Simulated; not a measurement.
# Geometry relaxation of Hf30CaO64 (charge +1) (part 1 of 3)

Hf30CaO64 (defect cell, 95 atoms in the cell, total charge +1), computed with DFT, PBEsol, PAW, plane waves.

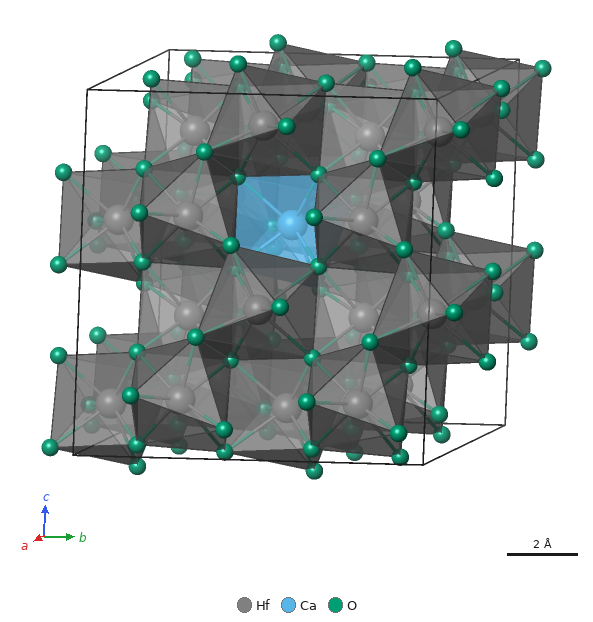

**Figure 1.** The input geometry (polyhedral view of the cell of the calculation, seen slightly off an axis; polyhedra are completed across the faces of the cell). An atom can appear more than once, as a periodic image.

## Input file
```yaml
crystal:
  lattice:
    - [10.192033, 0.000000, -0.028122]
    - [0.000000, 10.353053, 0.000000]
    - [-1.730651, 0.000000, 10.398275]
  atoms:
    - { symbol: Hf, position: [0.139109, 0.023793, 0.104363] }
    - { symbol: Hf, position: [0.138439, 0.020049, 0.606590] }
    - { symbol: Hf, position: [0.139405, 0.518324, 0.103567] }
    - { symbol: Hf, position: [0.139033, 0.524354, 0.605023] }
    - { symbol: Hf, position: [0.640054, 0.020250, 0.102976] }
    - { symbol: Hf, position: [0.640298, 0.021931, 0.605563] }
    - { symbol: Hf, position: [0.640810, 0.522973, 0.103972] }
    - { symbol: Hf, position: [0.360523, 0.268538, 0.144998] }
    - { symbol: Hf, position: [0.363145, 0.273117, 0.647828] }
    - { symbol: Hf, position: [0.359210, 0.772651, 0.142057] }
    - { symbol: Hf, position: [0.362923, 0.775901, 0.645746] }
    - { symbol: Hf, position: [0.863305, 0.268341, 0.145195] }
    - { symbol: Hf, position: [0.860062, 0.269499, 0.646509] }
    - { symbol: Hf, position: [0.860064, 0.774286, 0.144938] }
    - { symbol: Hf, position: [0.864538, 0.771442, 0.646382] }
    - { symbol: Hf, position: [0.358697, 0.477705, 0.894506] }
    - { symbol: Hf, position: [0.360215, 0.977043, 0.393124] }
    - { symbol: Hf, position: [0.361059, 0.978422, 0.893429] }
    - { symbol: Hf, position: [0.862582, 0.480193, 0.395328] }
    - { symbol: Hf, position: [0.862251, 0.475614, 0.899395] }
    - { symbol: Hf, position: [0.858991, 0.976891, 0.397068] }
    - { symbol: Hf, position: [0.859793, 0.976281, 0.895474] }
    - { symbol: Hf, position: [0.137245, 0.231392, 0.352925] }
    - { symbol: Hf, position: [0.137416, 0.229547, 0.853327] }
    - { symbol: Hf, position: [0.135649, 0.730114, 0.358221] }
    - { symbol: Hf, position: [0.138530, 0.729553, 0.853999] }
    - { symbol: Hf, position: [0.642324, 0.233610, 0.349434] }
    - { symbol: Hf, position: [0.639501, 0.229035, 0.854480] }
    - { symbol: Hf, position: [0.639585, 0.731409, 0.356433] }
    - { symbol: Hf, position: [0.639096, 0.729189, 0.851883] }
    - { symbol: Ca, position: [0.637160, 0.517014, 0.603907], spin: 0.077 }
    - { symbol: O, position: [0.033566, 0.165277, 0.171336] }
    - { symbol: O, position: [0.033788, 0.170519, 0.670963] }
    - { symbol: O, position: [0.038103, 0.670213, 0.167650] }
    - { symbol: O, position: [0.035689, 0.669948, 0.672301] }
    - { symbol: O, position: [0.535996, 0.167855, 0.166638] }
    - { symbol: O, position: [0.537654, 0.169570, 0.672423] }
    - { symbol: O, position: [0.534826, 0.671917, 0.169595] }
    - { symbol: O, position: [0.535909, 0.668040, 0.671087], spin: 0.077 }
    - { symbol: O, position: [0.466587, 0.416815, 0.080497] }
    - { symbol: O, position: [0.462417, 0.418028, 0.579972], spin: 0.077 }
    - { symbol: O, position: [0.465358, 0.918000, 0.077757] }
    - { symbol: O, position: [0.460726, 0.915503, 0.579813] }
    - { symbol: O, position: [0.962608, 0.419850, 0.077096] }
    - { symbol: O, position: [0.962294, 0.419188, 0.580824] }
    - { symbol: O, position: [0.962835, 0.918203, 0.080104] }
    - { symbol: O, position: [0.964289, 0.914901, 0.582478] }
    - { symbol: O, position: [0.464854, 0.333031, 0.329524], spin: 0.077 }
    - { symbol: O, position: [0.466410, 0.332379, 0.830483] }
    - { symbol: O, position: [0.466843, 0.833325, 0.331902] }
    - { symbol: O, position: [0.464059, 0.830835, 0.826972] }
    - { symbol: O, position: [0.965443, 0.329247, 0.328036] }
    - { symbol: O, position: [0.966400, 0.334229, 0.834649] }
    - { symbol: O, position: [0.966186, 0.828015, 0.327740] }
    - { symbol: O, position: [0.963419, 0.828340, 0.828972] }
    - { symbol: O, position: [0.037055, 0.081074, 0.422803] }
    - { symbol: O, position: [0.037981, 0.080465, 0.922943] }
    - { symbol: O, position: [0.036546, 0.583434, 0.424228] }
    - { symbol: O, position: [0.037769, 0.582049, 0.918764] }
    - { symbol: O, position: [0.535905, 0.078305, 0.422857] }
    - { symbol: O, position: [0.534670, 0.078031, 0.921219] }
    - { symbol: O, position: [0.541106, 0.582139, 0.420426], spin: 0.077 }
    - { symbol: O, position: [0.534307, 0.583499, 0.921993] }
    - { symbol: O, position: [0.221311, 0.378343, 0.239858], spin: 0.077 }
    - { symbol: O, position: [0.226677, 0.380289, 0.739558] }
    - { symbol: O, position: [0.223609, 0.879236, 0.240135] }
    - { symbol: O, position: [0.224385, 0.874231, 0.737453] }
    - { symbol: O, position: [0.722805, 0.376516, 0.240342] }
    - { symbol: O, position: [0.722924, 0.376443, 0.741676], spin: 0.077 }
    - { symbol: O, position: [0.723427, 0.884635, 0.239279] }
    - { symbol: O, position: [0.724357, 0.878364, 0.740456] }
    - { symbol: O, position: [0.273969, 0.130631, 0.008486] }
    - { symbol: O, position: [0.275159, 0.128365, 0.511019] }
    - { symbol: O, position: [0.273667, 0.627853, 0.010219] }
    - { symbol: O, position: [0.278254, 0.627533, 0.510574], spin: 0.077 }
    - { symbol: O, position: [0.778281, 0.131243, 0.008737] }
    - { symbol: O, position: [0.777585, 0.126463, 0.508215] }
    - { symbol: O, position: [0.772893, 0.628691, 0.009428] }
    - { symbol: O, position: [0.778274, 0.628435, 0.508636], spin: 0.077 }
    - { symbol: O, position: [0.277985, 0.122588, 0.261757] }
    - { symbol: O, position: [0.273097, 0.120604, 0.758712] }
    - { symbol: O, position: [0.279094, 0.621341, 0.262741], spin: 0.077 }
    - { symbol: O, position: [0.275199, 0.617881, 0.759572] }
    - { symbol: O, position: [0.775041, 0.120501, 0.260603] }
    - { symbol: O, position: [0.773076, 0.119460, 0.761910] }
    - { symbol: O, position: [0.776819, 0.621609, 0.258254] }
    - { symbol: O, position: [0.779417, 0.620205, 0.760014], spin: 0.077 }
    - { symbol: O, position: [0.222532, 0.373947, 0.493136], spin: 0.077 }
    - { symbol: O, position: [0.223050, 0.374004, 0.990157] }
    - { symbol: O, position: [0.220968, 0.868556, 0.487249] }
    - { symbol: O, position: [0.222914, 0.871391, 0.994882] }
    - { symbol: O, position: [0.721582, 0.374363, 0.490964], spin: 0.077 }
    - { symbol: O, position: [0.722826, 0.369424, 0.988622] }
    - { symbol: O, position: [0.725229, 0.874962, 0.488163] }
    - { symbol: O, position: [0.723544, 0.870591, 0.987846] }
  symmetry: { detect: false }
kpoints:
  mp_grid: { grid: [1, 1, 1], shift: [0.25, 0.25, 0.25] }
hamiltonian:
  xc: pbesol
total_charge: 1
magnetization:
  spin_polarized: true
scf:
  occupations: { method: fermi_dirac, width: 0.01 }
relax:
  f_tol: 0.03
  max_steps: 80
  escape_saddle: false
  adjacent_minimum: "off"
output:
  forces: true
  eigenvalues: true
  populations: true
  charged_corrections: { epsilon: 18 }
```

Hardware: 1 × NVIDIA H100 80GB HBM3, 4 threads of AMD EPYC, 45 GiB of memory available, shared host.

Command:
```bash
dft run in.yaml --threads 4 --pin off --max-ram 42750MiB --runs-dir r --events-out ev --progress --plain --backend cuda --devices 0, --max-vram 37GiB
```

## The program's output
```
Pseudopotentials: kind: paw
Functional definition: PBEsol
  exchange = pbesol_x
  correlation = pbesol_c
Crystal: 95 atoms, lattice volume = 1096.708 Å³
Basis set: ecut = 420 eV, 21483 PW (Γ), exchange–correlation on 144×144×144 points (8 copies of the dense FFT grid, shifted against one another)
Bands: 705, of which v1, the nominal top of the filled ones, is band 587 counted from 1 (586 counted from 0)
Symmetry: 1 space group operations
k-points: 1
Non-local potential: Hf, projectors of the file, l = 0: 3, l = 1: 2, l = 2: 2, l = 3: 3
Non-local potential: Ca, projectors of the file, l = 0: 3, l = 1: 2, l = 2: 2
Non-local potential: O, projectors of the file, l = 0: 2, l = 1: 2, l = 2: 1
PAW form: soft (Blöchl's): semilocal exchange-correlation on the pseudo side does not see the compensation charge
PAW frozen core: Hf, regenerated for the run's functional, and the local potential with it (the file was generated under x = pbe(κ = 0.804, μ = 0.2195149727645171), c = pbe(β = 0.06672455060314922))
PAW frozen core: Ca, regenerated for the run's functional, and the local potential with it (the file was generated under x = pbe(κ = 0.804, μ = 0.2195149727645171), c = pbe(β = 0.06672455060314922))
PAW frozen core: O, regenerated for the run's functional, and the local potential with it (the file was generated under x = pbe(κ = 0.804, μ = 0.2195149727645171), c = pbe(β = 0.06672455060314922))
PAW one-centre angular grid: Hf, 590 points (default); XC on 64 Gauss nodes
PAW one-centre angular grid: Ca, 110 points (default); XC on 64 Gauss nodes
PAW one-centre angular grid: O, 110 points (default); XC on 64 Gauss nodes
Initial density: superposition of atomic densities (chi_scale 0.1, normalization cell, long waves kept (reshape's long-wave potential 0.77 eV rms))
Starting moments: Σ|m| = 1.001 μB on 13 of 95 sites
Initial wavefunctions: pseudopotential atomic-orbital guess
Functional: x = pbesol(κ = 0.804, μ = 0.12345679012345678), c = pbesol(β = 0.046)
SCF iter   1: F=—  HF=-505845.274787 eV  |F-HF|=—  |Δ(HF+E_count)|=         —  Δρ=6.57e-2 (↑6.47e-2 ↓6.57e-2)  dr2=3.09e2  dr2_m=7.41e-2  M=0.877 μB ∫|m|=1.040 μB  β_m=0.30  ethr=3.10e-3  ⟨swp⟩=6.0  Hψ=4328  notcnv=0  defer=186
preconditioner: auto → Resta (q_TF=auto, 2.759 Å⁻¹)  ε∞=5.0  [insulator: Δε(μ)=0.055 eV  Ē_g=18.679 eV  σ=0.010 eV  W_gap=0.88  n_scr=410 (ndim 8)  ℏωp=37.4 eV  f_vac=0.012  D(μ)=11.52/eV (n_scr^D=48)  ε∞_Penn≈5.0]
spin=Collinear: Resta preconditioning applied to the charge; magnetization (m = ρ↑ − ρ↓) channel mixes plain (no charge-response kernel on spin).
SCF iter   2: F=—  HF=-505811.031500 eV  |F-HF|=—  |Δ(HF+E_count)|=    3.42e1  Δρ=4.51e-2 (↑4.29e-2 ↓4.51e-2)  dr2=1.19e2  dr2_m=9.47e-2  M=0.952 μB ∫|m|=1.088 μB  β_m=0.30  ethr=3.10e-3  ⟨swp⟩=3.0  Hψ=2682  notcnv=0  defer=222
SCF iter   3: F=—  HF=-505804.973167 eV  |F-HF|=—  |Δ(HF+E_count)|=    6.06e0  Δρ=3.84e-2 (↑3.40e-2 ↓3.84e-2)  dr2=8.00e1  dr2_m=2.38e-1  M=0.993 μB ∫|m|=1.132 μB  β_m=0.30  ethr=3.10e-3  ⟨swp⟩=3.0  Hψ=2561  notcnv=0  defer=228
SCF iter   4: F=—  HF=-505797.085142 eV  |F-HF|=—  |Δ(HF+E_count)|=    7.89e0  Δρ=2.92e-2 (↑2.72e-2 ↓2.92e-2)  dr2=5.48e1  dr2_m=5.17e-2  M=0.872 μB ∫|m|=1.086 μB  β_m=0.30  ethr=3.10e-3  ⟨swp⟩=2.0  Hψ=1669  notcnv=0  defer=225
SCF iter   5: F=—  HF=-505798.102100 eV  |F-HF|=—  |Δ(HF+E_count)|=    1.02e0  Δρ=2.77e-2 (↑2.18e-2 ↓2.77e-2)  dr2=4.02e1  dr2_m=4.64e-1  M=2.166 μB ∫|m|=2.224 μB  β_m=0.30  ethr=3.10e-3  ⟨swp⟩=3.0  Hψ=2517  notcnv=0  defer=221
SCF iter   6: F=—  HF=-505796.744857 eV  |F-HF|=—  |Δ(HF+E_count)|=    1.36e0  Δρ=3.54e-2 (↑3.09e-2 ↓3.54e-2)  dr2=8.32e1  dr2_m=2.98e-1  M=1.047 μB ∫|m|=1.347 μB  β_m=0.30  ethr=3.10e-3  ⟨swp⟩=3.0  Hψ=2043  notcnv=0  defer=221
SCF iter   7: F=—  HF=-505794.282513 eV  |F-HF|=—  |Δ(HF+E_count)|=    2.46e0  Δρ=2.31e-2 (↑1.20e-2 ↓2.31e-2)  dr2=1.94e1  dr2_m=9.36e-1  M=3.660 μB ∫|m|=3.681 μB  β_m=0.30  ethr=3.10e-3  ⟨swp⟩=2.0  Hψ=1997  notcnv=0  defer=221
SCF iter   8: F=—  HF=-505794.069576 eV  |F-HF|=—  |Δ(HF+E_count)|=   2.13e-1  Δρ=2.21e-2 (↑1.48e-2 ↓2.21e-2)  dr2=2.00e1  dr2_m=5.21e-1  M=3.254 μB ∫|m|=3.343 μB  β_m=0.30  ethr=1.65e-3  ⟨swp⟩=2.0  Hψ=1636  notcnv=0  defer=221
SCF iter   9: F=—  HF=-505793.112378 eV  |F-HF|=—  |Δ(HF+E_count)|=   9.57e-1  Δρ=1.43e-2 (↑8.47e-3 ↓1.43e-2)  dr2=4.94e0  dr2_m=6.78e-1  M=4.632 μB ∫|m|=4.684 μB  β_m=0.30  ethr=1.65e-3  ⟨swp⟩=2.0  Hψ=1207  notcnv=0  defer=221
SCF iter  10: F=—  HF=-505792.956146 eV  |F-HF|=—  |Δ(HF+E_count)|=   1.56e-1  Δρ=9.06e-3 (↑9.06e-3 ↓7.40e-3)  dr2=1.29e0  dr2_m=4.66e-1  M=5.125 μB ∫|m|=5.225 μB  β_m=0.30  ethr=4.21e-4  ⟨swp⟩=3.0  Hψ=1659  notcnv=0  defer=222
SCF iter  11: F=—  HF=-505793.294696 eV  |F-HF|=—  |Δ(HF+E_count)|=   3.39e-1  Δρ=1.36e-2 (↑8.51e-3 ↓1.36e-2)  dr2=5.97e0  dr2_m=4.28e-1  M=5.063 μB ∫|m|=5.232 μB  β_m=0.30  ethr=1.10e-4  ⟨swp⟩=3.5  Hψ=2031  notcnv=0  defer=222
SCF iter  12: F=—  HF=-505793.302964 eV  |F-HF|=—  |Δ(HF+E_count)|=   8.27e-3  Δρ=1.04e-2 (↑1.04e-2 ↓1.00e-2)  dr2=5.54e0  dr2_m=2.43e-1  M=5.083 μB ∫|m|=5.347 μB  β_m=0.30  ethr=1.10e-4  ⟨swp⟩=3.0  Hψ=2239  notcnv=0  defer=222
SCF iter  13: F=—  HF=-505793.295096 eV  |F-HF|=—  |Δ(HF+E_count)|=   7.87e-3  Δρ=1.07e-2 (↑6.98e-3 ↓1.07e-2)  dr2=1.93e0  dr2_m=6.13e-1  M=6.990 μB ∫|m|=7.128 μB  β_m=0.30  ethr=1.10e-4  ⟨swp⟩=2.5  Hψ=2282  notcnv=0  defer=222
SCF iter  14: F=—  HF=-505793.355501 eV  |F-HF|=—  |Δ(HF+E_count)|=   6.04e-2  Δρ=7.74e-3 (↑4.81e-3 ↓7.74e-3)  dr2=1.14e0  dr2_m=2.55e-1  M=6.556 μB ∫|m|=6.813 μB  β_m=0.30  ethr=1.10e-4  ⟨swp⟩=4.0  Hψ=1421  notcnv=0  defer=222
SCF iter  15: F=—  HF=-505793.393093 eV  |F-HF|=—  |Δ(HF+E_count)|=   3.76e-2  Δρ=6.64e-3 (↑4.37e-3 ↓6.64e-3)  dr2=6.46e-1  dr2_m=2.24e-1  M=6.986 μB ∫|m|=7.265 μB  β_m=0.30  ethr=9.72e-5  ⟨swp⟩=2.0  Hψ=2004  notcnv=0  defer=222
Mixer restart at iter 15: flushing history
spin-set hold released at iteration 15 (site moments contracting): the magnetisation degrees of freedom join the quasi-Newton model from the next iteration; the mixer history was flushed
SCF iter  16: F=—  HF=-505793.465978 eV  |F-HF|=—  |Δ(HF+E_count)|=   7.29e-2  Δρ=9.39e-3 (↑3.27e-3 ↓9.39e-3)  dr2=1.73e0  dr2_m=2.69e-1  M=7.000 μB ∫|m|=7.339 μB  β_m=0.16  ethr=5.51e-5  ⟨swp⟩=3.5  Hψ=2085  notcnv=0  defer=222  recentre
SCF iter  17: F=—  HF=-505793.405898 eV  |F-HF|=—  |Δ(HF+E_count)|=   6.01e-2  Δρ=5.70e-3 (↑3.43e-3 ↓5.70e-3)  dr2=3.93e-1  dr2_m=1.70e-1  M=6.998 μB ∫|m|=7.323 μB  β_m=0.16  ethr=5.51e-5  ⟨swp⟩=3.0  Hψ=2262  notcnv=0  defer=222
SCF iter  18: F=—  HF=-505793.420309 eV  |F-HF|=—  |Δ(HF+E_count)|=   1.44e-2  Δρ=3.24e-3 (↑2.56e-3 ↓3.24e-3)  dr2=9.16e-2  dr2_m=7.39e-2  M=7.000 μB ∫|m|=7.374 μB  β_m=0.12  ethr=3.35e-5  ⟨swp⟩=2.0  Hψ=1814  notcnv=0  defer=222
SCF iter  19: F=—  HF=-505793.445579 eV  |F-HF|=—  |Δ(HF+E_count)|=   2.53e-2  Δρ=2.79e-3 (↑1.73e-3 ↓2.79e-3)  dr2=5.92e-2  dr2_m=4.42e-2  M=7.000 μB ∫|m|=7.436 μB  β_m=0.10  ethr=7.81e-6  ⟨swp⟩=2.5  Hψ=1673  notcnv=0  defer=222
SCF iter  20: F=—  HF=-505793.463963 eV  |F-HF|=—  |Δ(HF+E_count)|=   1.84e-2  Δρ=1.32e-3 (↑9.99e-4 ↓1.32e-3)  dr2=8.47e-3  dr2_m=1.10e-2  M=7.000 μB ∫|m|=7.501 μB  β_m=0.17  ethr=5.05e-6  ⟨swp⟩=2.0  Hψ=2073  notcnv=0  defer=222
relax step   1: F+E_penalty+E_count = -505793.46595771 eV  Δ(F+E_penalty+E_count) = +0.000e0 eV  max|allowed force component| = 2.133e0 eV/Å  Δτ_max = 0.0000 Å  (28 SCF iters, dr2 threshold 2.25e-5 eV, accepted)
Initial density: handed on by an earlier stage of this run
Starting moments: Σ|m| = 1.001 μB on 13 of 95 sites; this step starts from the density that it was given
Initial wavefunctions: those handed on with the density
preconditioner: auto → Resta (q_TF=auto, 2.759 Å⁻¹)  ε∞=5.4  [insulator: Δε(μ)=0.074 eV  Ē_g=17.892 eV  σ=0.010 eV  W_gap=0.95  n_scr=410 (ndim 8)  ℏωp=37.4 eV  f_vac=0.083  D(μ)=4.94/eV (n_scr^D=16)  ε∞_Penn≈5.4]
spin=Collinear: Resta preconditioning applied to the charge; magnetization (m = ρ↑ − ρ↓) channel mixes plain (no charge-response kernel on spin).
relax step   2: F+E_penalty+E_count = -505795.72100094 eV  Δ(F+E_penalty+E_count) = -2.255e0 eV  max|allowed force component| = 1.085e0 eV/Å  Δτ_max = 0.1995 Å  (15 SCF iters, dr2 threshold 1.00e-4 eV, accepted)
[... from here on the SCF iterations and repeated set-up lines of each step are left out, up to the last step ...]
relax step   3: F+E_penalty+E_count = -505796.41088281 eV  Δ(F+E_penalty+E_count) = -6.899e-1 eV  max|allowed force component| = 5.195e-1 eV/Å  Δτ_max = 0.2000 Å  (17 SCF iters, dr2 threshold 7.35e-5 eV, accepted)
relax step   4: F+E_penalty+E_count = -505796.61653592 eV  Δ(F+E_penalty+E_count) = -2.057e-1 eV  max|allowed force component| = 5.126e-1 eV/Å  Δτ_max = 0.2000 Å  (12 SCF iters, dr2 threshold 6.19e-5 eV, accepted)
relax step   5: F+E_penalty+E_count = -505796.76861840 eV  Δ(F+E_penalty+E_count) = -1.521e-1 eV  max|allowed force component| = 3.492e-1 eV/Å  Δτ_max = 0.1952 Å  (11 SCF iters, dr2 threshold 6.03e-5 eV, accepted)
relax step   6: F+E_penalty+E_count = -505796.86629248 eV  Δ(F+E_penalty+E_count) = -9.767e-2 eV  max|allowed force component| = 2.666e-1 eV/Å  Δτ_max = 0.1951 Å  (13 SCF iters, dr2 threshold 5.66e-5 eV, accepted)
relax step   7: F+E_penalty+E_count = -505796.91370925 eV  Δ(F+E_penalty+E_count) = -4.742e-2 eV  max|allowed force component| = 2.866e-1 eV/Å  Δτ_max = 0.1215 Å  (14 SCF iters, dr2 threshold 3.30e-5 eV, accepted)
relax step   8: F+E_penalty+E_count = -505796.98476392 eV  Δ(F+E_penalty+E_count) = -7.105e-2 eV  max|allowed force component| = 1.858e-1 eV/Å  Δτ_max = 0.2000 Å  (12 SCF iters, dr2 threshold 4.79e-5 eV, accepted)
relax step   9: F+E_penalty+E_count = -505797.00077424 eV  Δ(F+E_penalty+E_count) = -1.601e-2 eV  max|allowed force component| = 2.606e-1 eV/Å  Δτ_max = 0.1954 Å  (16 SCF iters, dr2 threshold 1.45e-5 eV, accepted)
relax step  10: F+E_penalty+E_count = -505797.03585129 eV  Δ(F+E_penalty+E_count) = -3.508e-2 eV  max|allowed force component| = 1.156e-1 eV/Å  Δτ_max = 0.0684 Å  (11 SCF iters, dr2 threshold 2.85e-5 eV, accepted)
relax step  11: F+E_penalty+E_count = -505797.05650517 eV  Δ(F+E_penalty+E_count) = -2.065e-2 eV  max|allowed force component| = 2.289e-1 eV/Å  Δτ_max = 0.2000 Å  (17 SCF iters, dr2 threshold 2.63e-6 eV, accepted)
relax step  12: F+E_penalty+E_count = -505797.07302928 eV  Δ(F+E_penalty+E_count) = -1.652e-2 eV  max|allowed force component| = 1.192e-1 eV/Å  Δτ_max = 0.0723 Å  (14 SCF iters, dr2 threshold 1.03e-5 eV, accepted)
```

Run time: the PBEsol relaxation behind this (95 atoms in its input) took 2.4 min of wall time on one NVIDIA H100 GPU, with 4 threads of AMD EPYC 7R13. The machine was shared, and the program was a development build.
